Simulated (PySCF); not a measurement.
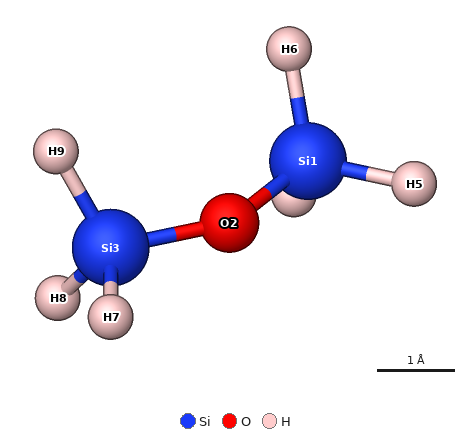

Fig. 1: The structure as given in the input (ball-and-stick view, seen at a tilt; atoms are numbered from 1 in the order of the input).

# Run report: Si₂H₆O, single-point calculation

System: Si₂H₆O, multiplicity 3.
Method: SVWN5/cc-pVDZ, UKS (PySCF 2.14.0).

The run did not end well. The geometry is that of the parent species in another charge or spin state. The geometry comes from this level: PBE0-D4/def2-TZVP.

The input (input.py)
```python
from pyscf import gto, dft

mol = gto.M(
    atom='''
Si      -0.710290       1.052660      -0.919520
O        0.425550       0.090990      -0.245380
Si       0.775570      -1.038810       0.881750
H       -1.787270       0.226580      -1.525660
H       -0.060640       1.872420      -1.970220
H       -1.306170       1.942760       0.111330
H        2.224270      -1.343130       0.800010
H       -0.009310      -2.275600       0.628780
H        0.448290      -0.527870       2.238910
''',
    spin=2,
    basis='cc-pvdz',
    max_memory=1860,
    verbose=3,
    charge=0,
)

mf = dft.UKS(mol, xc='svwn')
mf.conv_tol = 1e-10
mf.grids.level = 5
mf.kernel()
if not mf.converged:
    mf = mf.newton().run(mf.mo_coeff, mf.mo_occ)

energy = mf.e_tot
print('E = %.10f Eh' % energy)
```

Machine: 1 thread of Arm Neoverse V1, 24 GiB of memory available, shared host.

Command:
```bash
OMP_NUM_THREADS=1 python input.py
```

Output
```
WARN: HOMO -0.0743874099228208 >= LUMO -0.332853036773007

WARN: HOMO -0.0183540281398535 >= LUMO -0.105025870515761

WARN: HOMO -0.0576977041865452 >= LUMO -0.274680984955047

WARN: HOMO -0.0479958139931274 >= LUMO -0.254810827925344

WARN: HOMO -0.0523109857048523 >= LUMO -0.271020825433717

WARN: HOMO -0.0537701394044334 >= LUMO -0.274261680634952

WARN: HOMO -0.0541843418168475 >= LUMO -0.275333420907113

WARN: HOMO -0.0545865469454214 >= LUMO -0.275974130933986

WARN: HOMO -0.0545928367893578 >= LUMO -0.276883335824549

WARN: HOMO -0.0548851883602683 >= LUMO -0.277350243367666

WARN: HOMO -0.0548869380470154 >= LUMO -0.277365543870027

WARN: HOMO -0.0547343666238223 >= LUMO -0.277097204378248

WARN: HOMO -0.0550854097342359 >= LUMO -0.27742188750375

WARN: HOMO -0.0550955720991775 >= LUMO -0.277398442309381

WARN: HOMO -0.0551168702887477 >= LUMO -0.277390303889161

WARN: HOMO -0.055227100676277 >= LUMO -0.277460774944731

WARN: HOMO -0.0550437166339734 >= LUMO -0.277411831648983

WARN: HOMO -0.0548659684478343 >= LUMO -0.277153934530641

WARN: HOMO -0.0548505273302724 >= LUMO -0.277316557967832

WARN: HOMO -0.0548519686823274 >= LUMO -0.277148037972241

WARN: HOMO -0.0549720704723957 >= LUMO -0.277403213567856

WARN: HOMO -0.0549521197672851 >= LUMO -0.277307162916688

WARN: HOMO -0.0549337074143788 >= LUMO -0.277280634897402

WARN: HOMO -0.0549481722531722 >= LUMO -0.277277013503636

WARN: HOMO -0.0548140823204508 >= LUMO -0.277126987790171

WARN: HOMO -0.0551479570425033 >= LUMO -0.277584732188945

WARN: HOMO -0.0550675161643639 >= LUMO -0.277373913495843

WARN: HOMO -0.0550583040253692 >= LUMO -0.27733777134298

WARN: HOMO -0.0550202779001885 >= LUMO -0.277329741245806

WARN: HOMO -0.0550314601095017 >= LUMO -0.277456081979155

WARN: HOMO -0.0548790638475074 >= LUMO -0.277322936323649

WARN: HOMO -0.0548333802698568 >= LUMO -0.27726993275841

WARN: HOMO -0.0549168698188578 >= LUMO -0.277350371909767

WARN: HOMO -0.0547412071440481 >= LUMO -0.277122857943771

WARN: HOMO -0.0549469572650918 >= LUMO -0.277416471335657

WARN: HOMO -0.0549828108277963 >= LUMO -0.277349434375463

WARN: HOMO -0.0550083341277596 >= LUMO -0.277358982592619

WARN: HOMO -0.054946580630344 >= LUMO -0.277345044933308

WARN: HOMO -0.0549418203489811 >= LUMO -0.277353077443939

WARN: HOMO -0.0549707135160649 >= LUMO -0.277337197388564

WARN: HOMO -0.0548144213334303 >= LUMO -0.277035812131223

WARN: HOMO -0.0549365583484795 >= LUMO -0.277380235715875

WARN: HOMO -0.0549488918829453 >= LUMO -0.277392890440975

WARN: HOMO -0.0558921828645902 >= LUMO -0.277382520200224

WARN: HOMO -0.0544841242971876 >= LUMO -0.276427674078724

WARN: HOMO -0.0547960783772332 >= LUMO -0.276967054363028

WARN: HOMO -0.0549575838681697 >= LUMO -0.277314404052979

WARN: HOMO -0.0548440600054185 >= LUMO -0.277053930146431

WARN: HOMO -0.0548342581724284 >= LUMO -0.276366777972528

WARN: HOMO -0.0550129677011588 >= LUMO -0.275831235631715

SCF not converged.
SCF energy = -654.697865250961 after 50 cycles  <S^2> = 2.0016252  2S+1 = 3.0010833

WARN: HOMO -0.0525901721002475 >= LUMO -0.254297719335795
```

What the run reported

| quantity | value |
| --- | --- |
| outcome | stopped at the time limit |
| basis functions | 80 |
| wall time | 4 min |
| peak memory | 0.3 GiB |

What went wrong

The run was cut off by its time limit, so the output is incomplete.
